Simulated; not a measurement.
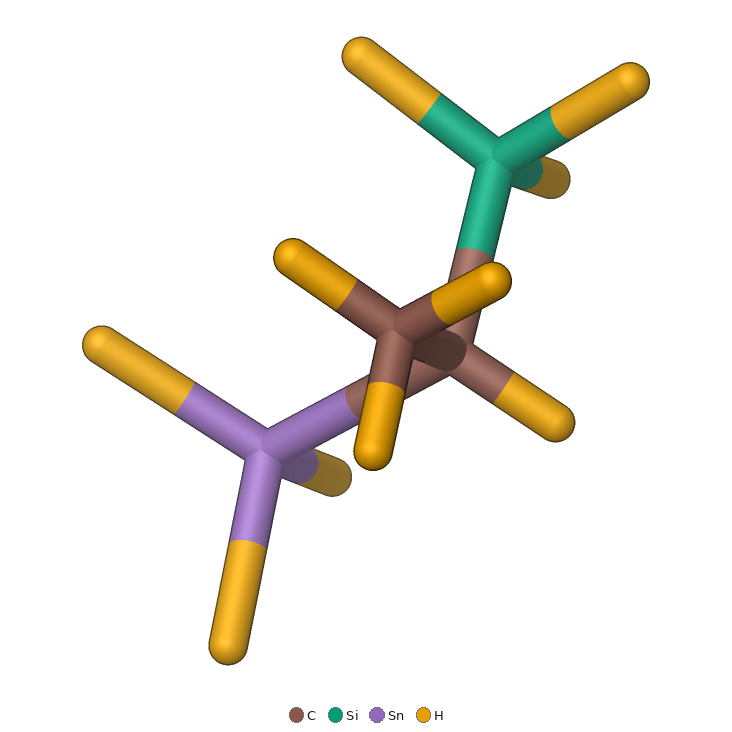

The structure as it stands in the input.

The calculation was set up as follows.

```yaml
crystal:
  periodic: [false, false, false]
  atoms:
    - {symbol: C, position_ang: [-0.591700, 1.384900, -0.381600]}
    - {symbol: C, position_ang: [-0.390300, 0.147300, 0.393100]}
    - {symbol: Si, position_ang: [1.301500, 0.154300, 1.119500]}
    - {symbol: Sn, position_ang: [-0.514500, -1.546000, -0.896000]}
    - {symbol: H, position_ang: [-0.549900, 2.307600, 0.254600]}
    - {symbol: H, position_ang: [-1.666800, 1.427000, -0.817700]}
    - {symbol: H, position_ang: [0.114800, 1.527700, -1.223300]}
    - {symbol: H, position_ang: [-1.089800, 0.084300, 1.209200]}
    - {symbol: H, position_ang: [1.483000, 1.322600, 2.076500]}
    - {symbol: H, position_ang: [2.332600, 0.243800, 0.078800]}
    - {symbol: H, position_ang: [1.531800, -1.090400, 1.911200]}
    - {symbol: H, position_ang: [-0.285900, -3.005700, 0.052200]}
    - {symbol: H, position_ang: [0.541000, -1.415000, -2.197100]}
    - {symbol: H, position_ang: [-2.228800, -1.571700, -1.550600]}
basis:
  gaussian: {orbitals: def2-SVP}
hamiltonian: {xc: pbe, dispersion: d4}
relax: {f_tol: 0.03, max_steps: 200}
```

Command:

```sh
dft run in.yaml --threads 2 --pin off --events-out ev --progress --plain --max-ram 22528MiB --backend cpu
```

Result (its end):

```
mean field -15933.28441185 eV, -585.5374021676 hartree, gradient 2.0e-5 eV, S^2 0.000000; 1 other end points of the search recorded, 0 dependent functions left out
the calculation of the forces begins
reference -15933.28445825 eV, -585.5374038727 hartree; 29, 29 occupied and 93, 93 virtual orbitals, 1383 factors
Total energy: -15933.61329120 eV, -585.5494882605 hartree
Atom 0 at    -0.659487     1.455435    -0.405156 Å, force    -0.002298     0.009133    -0.022145 eV/Å
Atom 1 at    -0.340588     0.165418     0.369901 Å, force     0.024700     0.016730    -0.005640 eV/Å
Atom 2 at     1.370155     0.164861     1.182356 Å, force     0.011168     0.023788     0.015570 eV/Å
Atom 3 at    -0.593024    -1.600192    -0.908832 Å, force    -0.024419    -0.013328    -0.023951 eV/Å
Atom 4 at    -0.604472     2.350852     0.251412 Å, force     0.009049     0.002345     0.011587 eV/Å
Atom 5 at    -1.679994     1.439442    -0.842526 Å, force    -0.009079     0.002086    -0.003029 eV/Å
Atom 6 at     0.048713     1.628529    -1.243234 Å, force     0.013296    -0.019417     0.014141 eV/Å
Atom 7 at    -1.086226     0.015703     1.181733 Å, force     0.005803    -0.021758     0.022561 eV/Å
Atom 8 at     1.525723     1.353793     2.100826 Å, force     0.003822    -0.010570    -0.005460 eV/Å
Atom 9 at     2.458891     0.242325     0.141509 Å, force    -0.025926     0.003691    -0.006848 eV/Å
Atom 10 at     1.577777    -1.092401     1.986411 Å, force    -0.013354     0.006640    -0.002834 eV/Å
Atom 11 at    -0.348035    -3.063329    -0.019551 Å, force    -0.001430     0.007880    -0.000193 eV/Å
Atom 12 at     0.524879    -1.528408    -2.228011 Å, force     0.002828     0.004710     0.009265 eV/Å
Atom 13 at    -2.207312    -1.561328    -1.538036 Å, force     0.005839    -0.011928    -0.003025 eV/Å
Dipole moment:    -0.152272     0.107161     0.004946 e Å
```

Cost: the run behind this (14 atoms in its input) took 14 s of wall time on 2 threads of AMD EPYC 7R13. The host was shared, so the time is rough. The program was a development build.
